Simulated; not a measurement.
# Si on Cu(100): change of the work function

Wanted: Δφ(θ) for Si/Cu(100), starting from the hollow site.

Calculated with an electronic-structure code; plane-wave DFT, PBE, built-in PAW.

### 1. The starting structure

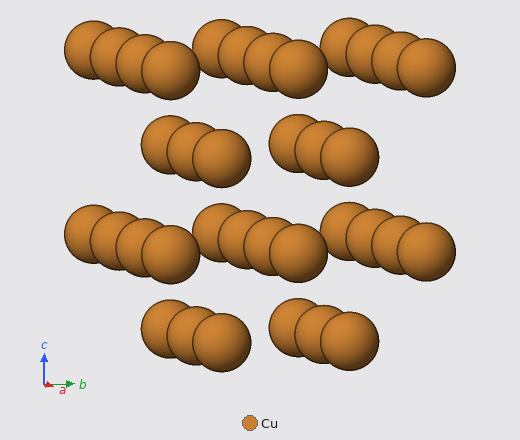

The cell as given, from the side, with the c axis up (copper orange). 3×2×1 cells are drawn. Some periodic images of atoms are drawn too.

The cell holds 4 atoms: 4 Cu. Cell: a = 2.553 Å, b = 2.553 Å, c = 23.415 Å, α = 90.0°, β = 90.0°, γ = 90.0°. Vacuum lies along c.

### 2. The clean slab

The bare slab comes first, as the zero from which every change is counted. The two lowest layers are held at bulk places and the upper ones relax. The dipole correction removes the false field that a one-sided slab makes across the periodic vacuum, so each face gets a flat vacuum level of its own.

Contents of input.yaml:

```yaml
crystal:
  lattice:
    - [2.5526554801, 0.0, 0.0]
    - [0.0, 2.5526554801, 0.0]
    - [0.0, 0.0, 23.415]
  atoms:
    - { symbol: Cu, position: [0.5, 0.5, 0.3843689942] }
    - { symbol: Cu, position: [0.0, 0.0, 0.4614563314] }
    - { symbol: Cu, position: [0.5, 0.5, 0.5385436686] }
    - { symbol: Cu, position: [0.0, 0.0, 0.6156310058] }
kpoints:
  mp_grid: { grid: [12, 12, 1] }
hamiltonian:
  xc: pbe
scf:
  occupations: { method: fermi_dirac, width: 0.1 }
  convergence: { dr2_threshold: 1.0e-08 }
efield:
  axis: 3
  dipole_correction: true
  ramp_position: 0.97
  ramp_width: 0.06
relax:
  f_tol: 0.02
  max_steps: 60
  constraints: [{ sites: [0, 1] }]
output:
  write_potential: true
  write_density: true
  volumetric_format: npy
```

Started as:

```sh
dft run input.yaml --threads 4 --pin off --max-ram 16384MiB --backend cpu --events-out ev --progress --plain --runs-dir out
```

Numbers of over 12 decimals in the logs are rounded to 6 here.

Output:

```text
Engine: dft, x86_64-unknown-linux-gnu
Pseudopotentials: kind: paw
Pseudopotential: Cu, paw, valence charge 19, recommended cutoff 420 eV (normal), Cu.paw
Functional definition: PBE
  parameter kappa = 0.804
  parameter beta = 0.066725
  exchange = pbe_x(kappa = kappa, mu = beta*pi^2/3)
  correlation = pbe_c(beta = beta)
Crystal: 4 atoms, lattice volume = 152.573 Å³
Basis set: ecut = 420 eV, 3011 PW (Γ), exchange–correlation on 36×36×320 points (8 copies of the dense FFT grid, shifted against one another)
Bands: 46, of which v1, the nominal top of the filled ones, is band 38 counted from 1 (37 counted from 0)
Symmetry: 8 space group operations
k-points: 28 of 144
Non-local potential: Cu, projectors of the file, l = 0: 3, l = 1: 2, l = 2: 3, l = 3: 1
PAW form: soft (Blöchl's): semilocal exchange-correlation on the pseudo side does not see the compensation charge
PAW one-centre angular grid: Cu, 590 points (default); XC on 64 Gauss nodes
Initial density: superposition of atomic densities (neutral atoms: chi_scale 0, normalization atom), corrected by the library's trained network
Initial wavefunctions: pseudopotential atomic-orbital guess
Functional: x = pbe(κ = 0.804, μ = 0.219515), c = pbe(β = 0.066725)
SCF iter   1: F=—  HF=-26499.487320 eV  |F-HF|=—  |Δ(HF+E_count)|=         —  Δρ=1.44e-3  dr2=1.11e-2  ethr=1.77e-3  p=0.000 e·Å  D=5.79e-14 V/Å  ΔV_dip=-0.00 eV  dr2_dipole=9.35e-9  V_vac-E_F(+/−)=4.49/4.49 eV  ⟨swp⟩=8.7  Hψ=5648  notcnv=0  defer=4
efield: sawtooth ramp at fractional position 0.9700 (set: `efield.ramp_position`, or a place that a band, a saddle search or an elastic batch's reference lends), width 0.0600; the density the first Hamiltonian is built on has a dipole p = 0.000 e·Å; the dipole correction subtracts the counter field D = 5.79e-14 V/Å, which shifts the + side's vacuum level by -0.00 eV against the − side's; the planar-averaged density in the ramp window peaks in size at 3.2e-5 e/Å³
preconditioner: auto → LDOS  [metal: Δε(μ)=0.060 eV  Ē_g=8.062 eV  σ=0.100 eV  W_gap=0.15  n_scr=18 (ndim 8)  ℏωp=19.9 eV  f_vac=0.639  D(μ)=1.29/eV (n_scr^D=8)  β→1.0]
SCF iter   2: F=—  HF=-26499.492243 eV  |F-HF|=—  |Δ(HF+E_count)|=   4.92e-3  Δρ=1.83e-3  dr2=4.23e-3  ethr=1.46e-5  p=-0.000 e·Å  D=-6.14e-6 V/Å  ΔV_dip=0.00 eV  dr2_dipole=9.00e-8  V_vac-E_F(+/−)=4.58/4.58 eV  ⟨swp⟩=2.9  Hψ=2867  notcnv=0  defer=39
SCF iter   3: F=—  HF=-26499.491945 eV  |F-HF|=—  |Δ(HF+E_count)|=   2.98e-4  Δρ=1.46e-3  dr2=1.64e-3  ethr=5.57e-6  p=-0.000 e·Å  D=-3.99e-5 V/Å  ΔV_dip=0.00 eV  dr2_dipole=2.09e-7  V_vac-E_F(+/−)=4.57/4.57 eV  ⟨swp⟩=2.5  Hψ=2210  notcnv=0  defer=39
SCF iter   4: F=—  HF=-26499.491523 eV  |F-HF|=—  |Δ(HF+E_count)|=   4.22e-4  Δρ=1.91e-4  dr2=1.24e-4  ethr=2.16e-6  p=0.000 e·Å  D=2.29e-5 V/Å  ΔV_dip=-0.00 eV  dr2_dipole=3.74e-9  V_vac-E_F(+/−)=4.57/4.57 eV  ⟨swp⟩=2.0  Hψ=1832  notcnv=0  defer=39
SCF iter   5: F=—  HF=-26499.491528 eV  |F-HF|=—  |Δ(HF+E_count)|=   4.89e-6  Δρ=1.10e-4  dr2=2.44e-5  ethr=1.63e-7  p=-0.000 e·Å  D=-1.13e-5 V/Å  ΔV_dip=0.00 eV  dr2_dipole=1.49e-9  V_vac-E_F(+/−)=4.58/4.58 eV  ⟨swp⟩=2.1  Hψ=1761  notcnv=0  defer=39
SCF iter   6: F=—  HF=-26499.491522 eV  |F-HF|=—  |Δ(HF+E_count)|=   6.16e-6  Δρ=1.05e-4  dr2=1.04e-5  ethr=3.21e-8  p=0.000 e·Å  D=2.18e-5 V/Å  ΔV_dip=-0.00 eV  dr2_dipole=1.22e-8  V_vac-E_F(+/−)=4.58/4.58 eV  ⟨swp⟩=2.0  Hψ=1843  notcnv=0  defer=39
SCF iter   7: F=—  HF=-26499.491512 eV  |F-HF|=—  |Δ(HF+E_count)|=   1.00e-5  Δρ=2.78e-5  dr2=8.10e-7  ethr=1.37e-8  p=0.000 e·Å  D=4.92e-6 V/Å  ΔV_dip=-0.00 eV  dr2_dipole=2.22e-11  V_vac-E_F(+/−)=4.58/4.58 eV  ⟨swp⟩=2.1  Hψ=1730  notcnv=0  defer=39
SCF iter   8: F=—  HF=-26499.491526 eV  |F-HF|=—  |Δ(HF+E_count)|=   1.46e-5  Δρ=2.01e-5  dr2=4.10e-7  ethr=1.07e-9  p=0.000 e·Å  D=3.53e-6 V/Å  ΔV_dip=-0.00 eV  dr2_dipole=2.40e-9  V_vac-E_F(+/−)=4.58/4.58 eV  ⟨swp⟩=2.0  Hψ=1851  notcnv=0  defer=39
SCF iter   9: F=—  HF=-26499.491526 eV  |F-HF|=—  |Δ(HF+E_count)|=   1.27e-7  Δρ=8.58e-6  dr2=8.09e-8  ethr=5.39e-10  p=0.000 e·Å  D=5.29e-7 V/Å  ΔV_dip=-0.00 eV  dr2_dipole=3.77e-10  V_vac-E_F(+/−)=4.58/4.58 eV  ⟨swp⟩=2.0  Hψ=1812  notcnv=0  defer=39
SCF iter  10: F=-26499.491526 eV  HF=-26499.491526 eV  |F-HF|=5.54e-8  |Δ(HF+E_count)|=   3.79e-8  Δρ=1.15e-6  dr2=1.63e-9  ethr=1.32e-11  p=0.000 e·Å  D=2.43e-7 V/Å  ΔV_dip=-0.00 eV  dr2_dipole=8.16e-12  V_vac-E_F(+/−)=4.58/4.58 eV  ⟨swp⟩=8.1  Hψ=9207  notcnv=0
SCF 1 converged in 10 iterations: F = -26499.491526 eV  dr2 = 1.63e-9
  greatest PAW one-centre occupation: 1.000 electrons in one spin orbital (limit 2), on the Cu atom at site 3 (counted from 0), in its partial waves of l = 0
relax step   1: F+E_penalty+E_count = -26499.49152650 eV  Δ(F+E_penalty+E_count) = +0.000e0 eV  max|allowed force component| = 2.181e-1 eV/Å  Δτ_max = 0.0000 Å  (10 SCF iters, accepted)
Initial density: handed on by an earlier stage of this run
Initial wavefunctions: those handed on with the density
iter 1 solved again at ethr=4.94e-7 eV; its pass at ethr=3.10e-3 eV (dr2=3.76e-4 eV) is discarded
SCF iter   1: F=—  HF=-26499.493645 eV  |F-HF|=—  |Δ(HF+E_count)|=         —  Δρ=7.18e-4  dr2=3.81e-4  ethr=4.94e-7  p=0.000 e·Å  D=6.51e-7 V/Å  ΔV_dip=-0.00 eV  dr2_dipole=5.33e-7  V_vac-E_F(+/−)=4.58/4.58 eV  ⟨swp⟩=2.8  Hψ=4247  notcnv=0  defer=52
efield: sawtooth ramp at fractional position 0.9700 (set: `efield.ramp_position`, or a place that a band, a saddle search or an elastic batch's reference lends), width 0.0600; the density the first Hamiltonian is built on has a dipole p = 0.000 e·Å; the dipole correction subtracts the counter field D = 6.51e-7 V/Å, which shifts the + side's vacuum level by -0.00 eV against the − side's; the planar-averaged density in the ramp window peaks in size at 2.3e-5 e/Å³
preconditioner: auto → LDOS  [metal: Δε(μ)=0.090 eV  Ē_g=8.129 eV  σ=0.100 eV  W_gap=0.22  n_scr=18 (ndim 8)  ℏωp=19.9 eV  f_vac=0.638  D(μ)=1.28/eV (n_scr^D=8)  β→1.0]
SCF iter   2: F=—  HF=-26499.493463 eV  |F-HF|=—  |Δ(HF+E_count)|=   1.81e-4  Δρ=1.93e-4  dr2=8.92e-5  ethr=4.94e-7  p=0.000 e·Å  D=2.69e-4 V/Å  ΔV_dip=-0.01 eV  dr2_dipole=1.27e-5  V_vac-E_F(+/−)=4.58/4.58 eV  ⟨swp⟩=2.1  Hψ=2198  notcnv=0  defer=52
SCF iter   3: F=—  HF=-26499.493459 eV  |F-HF|=—  |Δ(HF+E_count)|=   4.11e-6  Δρ=1.84e-4  dr2=3.53e-5  ethr=1.17e-7  p=0.000 e·Å  D=1.03e-4 V/Å  ΔV_dip=-0.00 eV  dr2_dipole=5.88e-7  V_vac-E_F(+/−)=4.58/4.58 eV  ⟨swp⟩=2.0  Hψ=1859  notcnv=0  defer=52
SCF iter   4: F=—  HF=-26499.493454 eV  |F-HF|=—  |Δ(HF+E_count)|=   5.56e-6  Δρ=9.12e-5  dr2=8.65e-6  ethr=4.64e-8  p=0.000 e·Å  D=1.63e-4 V/Å  ΔV_dip=-0.00 eV  dr2_dipole=1.04e-7  V_vac-E_F(+/−)=4.58/4.58 eV  ⟨swp⟩=2.0  Hψ=1849  notcnv=0  defer=52
SCF iter   5: F=—  HF=-26499.493458 eV  |F-HF|=—  |Δ(HF+E_count)|=   4.49e-6  Δρ=2.20e-5  dr2=5.03e-7  ethr=1.14e-8  p=0.000 e·Å  D=1.56e-4 V/Å  ΔV_dip=-0.00 eV  dr2_dipole=1.16e-8  V_vac-E_F(+/−)=4.58/4.58 eV  ⟨swp⟩=2.0  Hψ=1786  notcnv=0  defer=52
SCF iter   6: F=—  HF=-26499.493458 eV  |F-HF|=—  |Δ(HF+E_count)|=   2.31e-7  Δρ=1.23e-5  dr2=1.50e-7  ethr=6.62e-10  p=0.000 e·Å  D=1.63e-4 V/Å  ΔV_dip=-0.00 eV  dr2_dipole=2.73e-9  V_vac-E_F(+/−)=4.58/4.58 eV  ⟨swp⟩=2.0  Hψ=1850  notcnv=0  defer=52
SCF iter   7: F=-26499.493458 eV  HF=-26499.493458 eV  |F-HF|=7.93e-9  |Δ(HF+E_count)|=   8.21e-8  Δρ=2.24e-6  dr2=5.35e-9  ethr=1.32e-11  p=0.000 e·Å  D=1.65e-4 V/Å  ΔV_dip=-0.00 eV  dr2_dipole=6.31e-12  V_vac-E_F(+/−)=4.58/4.58 eV  ⟨swp⟩=8.2  Hψ=9392  notcnv=0
SCF 2 converged in 7 iterations: F = -26499.493458 eV  dr2 = 5.35e-9
  greatest PAW one-centre occupation: 1.000 electrons in one spin orbital (limit 2), on the Cu atom at site 0 (counted from 0), in its partial waves of l = 0
relax step   2: F+E_penalty+E_count = -26499.49345845 eV  Δ(F+E_penalty+E_count) = -1.932e-3 eV  max|allowed force component| = 1.395e-1 eV/Å  Δτ_max = 0.0117 Å  (7 SCF iters, accepted)
SCF iter   1: F=—  HF=-26499.495289 eV  |F-HF|=—  |Δ(HF+E_count)|=         —  Δρ=1.19e-3  dr2=9.92e-4  ethr=1.36e-5  p=0.000 e·Å  D=1.65e-4 V/Å  ΔV_dip=-0.00 eV  dr2_dipole=3.15e-9  V_vac-E_F(+/−)=4.58/4.58 eV  ⟨swp⟩=3.2  Hψ=3121  notcnv=0  defer=52
efield: sawtooth ramp at fractional position 0.9700 (set: `efield.ramp_position`, or a place that a band, a saddle search or an elastic batch's reference lends), width 0.0600; the density the first Hamiltonian is built on has a dipole p = 0.000 e·Å; the dipole correction subtracts the counter field D = 1.65e-4 V/Å, which shifts the + side's vacuum level by -0.00 eV against the − side's; the planar-averaged density in the ramp window peaks in size at 2.2e-5 e/Å³
preconditioner: auto → LDOS  [metal: Δε(μ)=0.088 eV  Ē_g=8.129 eV  σ=0.100 eV  W_gap=0.21  n_scr=18 (ndim 8)  ℏωp=19.9 eV  f_vac=0.638  D(μ)=1.29/eV (n_scr^D=8)  β→1.0]
SCF iter   2: F=—  HF=-26499.494821 eV  |F-HF|=—  |Δ(HF+E_count)|=   4.68e-4  Δρ=3.85e-4  dr2=2.55e-4  ethr=1.31e-6  p=0.000 e·Å  D=5.86e-4 V/Å  ΔV_dip=-0.01 eV  dr2_dipole=3.47e-5  V_vac-E_F(+/−)=4.57/4.58 eV  ⟨swp⟩=2.0  Hψ=2546  notcnv=0  defer=52
SCF iter   3: F=—  HF=-26499.494792 eV  |F-HF|=—  |Δ(HF+E_count)|=   2.89e-5  Δρ=4.05e-4  dr2=1.71e-4  ethr=3.36e-7  p=0.000 e·Å  D=4.58e-4 V/Å  ΔV_dip=-0.01 eV  dr2_dipole=3.20e-6  V_vac-E_F(+/−)=4.57/4.58 eV  ⟨swp⟩=2.2  Hψ=2080  notcnv=0  defer=52
SCF iter   4: F=—  HF=-26499.494770 eV  |F-HF|=—  |Δ(HF+E_count)|=   2.21e-5  Δρ=6.85e-5  dr2=6.36e-6  ethr=2.25e-7  p=0.000 e·Å  D=4.56e-4 V/Å  ΔV_dip=-0.01 eV  dr2_dipole=2.49e-7  V_vac-E_F(+/−)=4.57/4.58 eV  ⟨swp⟩=2.0  Hψ=1803  notcnv=0  defer=52
SCF iter   5: F=—  HF=-26499.494796 eV  |F-HF|=—  |Δ(HF+E_count)|=   2.60e-5  Δρ=2.59e-5  dr2=9.68e-7  ethr=8.37e-9  p=0.000 e·Å  D=4.76e-4 V/Å  ΔV_dip=-0.01 eV  dr2_dipole=9.10e-8  V_vac-E_F(+/−)=4.57/4.58 eV  ⟨swp⟩=2.9  Hψ=1992  notcnv=0  defer=52
SCF iter   6: F=—  HF=-26499.494796 eV  |F-HF|=—  |Δ(HF+E_count)|=   1.95e-7  Δρ=7.49e-6  dr2=6.43e-8  ethr=1.27e-9  p=0.000 e·Å  D=4.75e-4 V/Å  ΔV_dip=-0.01 eV  dr2_dipole=4.68e-9  V_vac-E_F(+/−)=4.57/4.58 eV  ⟨swp⟩=2.0  Hψ=1717  notcnv=0  defer=52
SCF iter   7: F=—  HF=-26499.494796 eV  |F-HF|=—  |Δ(HF+E_count)|=   2.24e-7  Δρ=3.81e-6  dr2=1.47e-8  ethr=1.32e-11  p=0.000 e·Å  D=4.89e-4 V/Å  ΔV_dip=-0.01 eV  dr2_dipole=1.13e-10  V_vac-E_F(+/−)=4.57/4.58 eV  ⟨swp⟩=9.8  Hψ=8995  notcnv=0
SCF iter   8: F=—  HF=-26499.494796 eV  |F-HF|=—  |Δ(HF+E_count)|=   7.59e-8  Δρ=3.61e-6  dr2=1.52e-8  ethr=1.32e-11  p=0.000 e·Å  D=4.94e-4 V/Å  ΔV_dip=-0.01 eV  dr2_dipole=3.72e-10  V_vac-E_F(+/−)=4.57/4.58 eV  ⟨swp⟩=9.1  Hψ=8386  notcnv=0
SCF iter   9: F=-26499.494796 eV  HF=-26499.494796 eV  |F-HF|=1.20e-9  |Δ(HF+E_count)|=   1.28e-8  Δρ=1.23e-6  dr2=2.58e-9  ethr=1.32e-11  p=0.000 e·Å  D=4.96e-4 V/Å  ΔV_dip=-0.01 eV  dr2_dipole=1.01e-10  V_vac-E_F(+/−)=4.57/4.58 eV  ⟨swp⟩=6.8  Hψ=8432  notcnv=0
SCF 3 converged in 9 iterations: F = -26499.494796 eV  dr2 = 2.58e-9
relax step   3: F+E_penalty+E_count = -26499.49479638 eV  Δ(F+E_penalty+E_count) = -1.338e-3 eV  max|allowed force component| = 2.096e-3 eV/Å  Δτ_max = 0.0196 Å  (9 SCF iters, accepted)
NSCF: frozen V_eff on 28 k-points
the band table was solved once a step of the walk had ended and its energy, with any forces and stress, was formed, with the checks that follow a solve (6803 applications of the Hamiltonian). They found nothing against the state; the energy, forces and stress were not computed again (output.eigenvalues in the input reference)
WARN: The output density's exchange-correlation potential varies sharply where the density is thin. Do not read a vacuum level from v_tot or v_xc, or from such a field of the output density. On a cell that repeats whose density bears no net charge and no dipole along the vacuum's axis use v_es (v_loc + v_h of the components); under efield.dipole_correction with no amplitude use v_es + v_field, which holds any externa [...]
SCF converged after 9 iterations
Free energy (F): -26499.494796 eV
Harris-Foulkes:  -26499.494796 eV  (|F-HF|=1.20e-9)
Internal energy: -26499.450325 eV  (E = F + TS)
E sigma→0 (E₀):  -26499.472561 eV
Entropy (-TS):   -0.044472 eV (-11.118 meV/atom)
Fermi energy:    2.077824 eV
Dipole field:    D = 0.000480 V/Å  (p = 0.000405 e·Å, saw-weighted, corrected)
Work function:   Φ+ = 4.5707 eV   Φ− = 4.5819 eV
Levels:          The Fermi level and band energies are counted from a zero that moves with the ramp; work functions are not
--- Per-component energies (eV) ---
  E_band       = -2536.166482
  E_kinetic    = 1198.309529
  E_local      = -168854.319009  (includes V_loc(G=0)·N_el)
  E_nonlocal   = 1567.140430
  E_hartree    = 82915.851882
  E_xc         = -355.051920
  E_vxc        = -457.887175  (∫ρ·V_xc dr)
  E_paw        = -6658.907342  (= ΣΔE_a)
  E_vpaw       = -1821.114879  (= ΣTr[D̂ρ^β])
  E_aug_tail   = 0.001125  (compensation charges beyond the density's cutoff)
  E_efield     = 0.000000  (sawtooth field / dipole correction)
  E_vefield    = -0.000313  (∫n·V_field dr)
  E_ewald      = 63687.524979
  E_smearing   = -0.044472  (= −TS)
  E_closure    = -0.000000  (closes the sum)
  Σ components = -26499.494796   (vs F -26499.494796, Δ=0.00e0)
--- Forces (eV/Å), atoms counted from 1 ---
  atom   1  Cu     0.00000000     0.00000000     0.10441412
  atom   2  Cu    -0.00000000     0.00000000    -0.10661308
  atom   3  Cu     0.00000000     0.00000000     0.00010998
  atom   4  Cu    -0.00000000     0.00000000     0.00209610
  max |Σ_I F_I| component: 7.12e-6 eV/Å
--- Band table (eV; the first three rows and the last of 28) ---
  k-point 0: bands = [... 34 lower, 0.3997, 0.6183, 0.6474, 0.6474, 0.6479, 1.6164, 3.1949, 6.4525, ... 4 higher]
  k-point 1: bands = [... 34 lower, 0.4671, 0.5052, 0.5494, 0.6055, 0.6780, 1.9009, 3.5303, 6.6065, ... 4 higher]
  k-point 2: bands = [... 34 lower, 0.4625, 0.4862, 0.5546, 0.6159, 0.6727, 2.5350, 4.3478, 7.0666, ... 4 higher]
  k-point 27: bands = [... 34 lower, 1.0039, 1.0231, 4.5597, 4.5597, 6.7457, 6.7457, 9.5125, 9.5174, ... 4 higher]
--- Relaxed structure (3 steps of the walk, 3 accepted, 0 SCFs on fresh bases) ---
  F+E_penalty+E_count = -26499.49479638 eV   max|allowed force component| = 2.096e-3 eV/Å
  atoms:
    - { symbol: Cu, position: [0.5, 0.5, 0.384369] }
    - { symbol: Cu, position: [0.0, 0.0, 0.461456] }
    - { symbol: Cu, position: [0.5, 0.5, 0.539882] }
    - { symbol: Cu, position: [0, 0.0, 0.615758] }
```

It took 31 s on 4 threads of Intel Xeon Platinum 8259CL at 2.50GHz (Skylake/Cascade Lake), shared host; peak memory 0.59 GiB.

Step by step:

| step | energy less that of the first step (eV) | largest force component (eV/Å) |
| --- | --- | --- |
| 1 | 0.0000 | 0.2181 |
| 2 | -0.0019 | 0.1395 |
| 3 | -0.0033 | 0.0021 |

The run keeps the 8 symmetry operations that it works with, so distortions that break them were not tested.

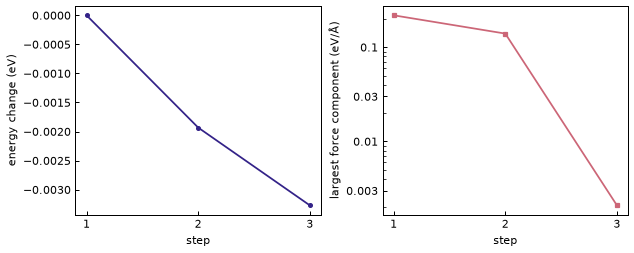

Energy and largest force along the relaxation.

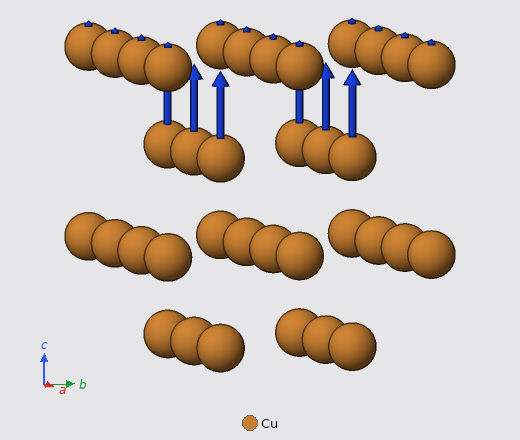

Displacements in the relaxation, exaggerated; the longest in the cell stands for 0.03 Å. 3×2×1 cells are drawn. Some periodic images of atoms are drawn too.

The atoms that moved most (Å):

| atom | dx | dy | dz | length |
| --- | --- | --- | --- | --- |
| Cu3 | 0.000 | 0.000 | 0.031 | 0.031 |

Final coordinates:

```xyz
4
Lattice="2.5527 0.0000 0.0000 0.0000 2.5527 0.0000 0.0000 0.0000 23.4150" Properties=species:S:1:pos:R:3
Cu    1.2763    1.2763    9.0000
Cu    0.0000    0.0000   10.8050
Cu    1.2763    1.2763   12.6413
Cu    0.0000    0.0000   14.4180
```

This step gave:

- energy at zero smearing: -26499.4726 eV
- work function, upper face: 4.571 eV
- dipole along the normal: 4.05e-4 e·Å

Running mean over 1.805 Å of the planar mean; the ramp of the sawtooth is left out. Table of electron's electrostatic potential energy less the Fermi level by z:

| z (Å) | electron's electrostatic potential energy less the Fermi level (eV) |
| --- | --- |
| 3 | 4.58 |
| 4 | 4.58 |
| 5 | 4.58 |
| 6 | 4.54 |
| 7 | 4.10 |
| 8 | -1.44 |
| 9 | -8.30 |
| 10 | -8.72 |
| 11 | -8.72 |
| 12 | -8.55 |
| 13 | -8.94 |
| 14 | -8.80 |
| 15 | -5.53 |
| 16 | 3.08 |
| 17 | 4.46 |
| 18 | 4.56 |
| 19 | 4.57 |
| 20 | 4.57 |

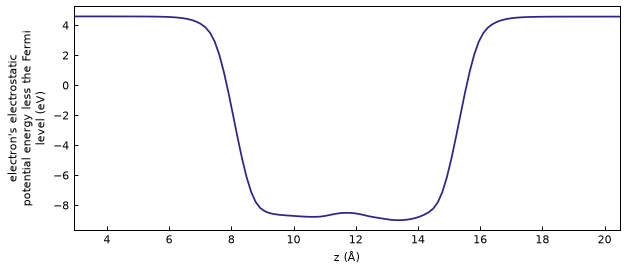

Electron's electrostatic potential energy less the Fermi level against z.

The relaxation took 3 steps and lowered the energy by 0.0033 eV; the largest force on the free atoms ends at 0.0021 eV/Å.

The work function of the upper face is 4.57 eV.

(Continued in part 2 of 4.)

[Logs are printed without paths, hosts, clocks, repeated set-up lines and the standing remarks that a program may print on its own settings, such as how far it seeks lower states.]

[Hosts, paths, dates, database ids (printed as entryN), source tags and the programs' standing remarks are cut or masked in the printed files.]

[Maps of the electrostatic potential energy from the program leave out the sawtooth potential of an applied field or a dipole correction, so their vacuum need not be flat; planar profiles and work functions include it.]
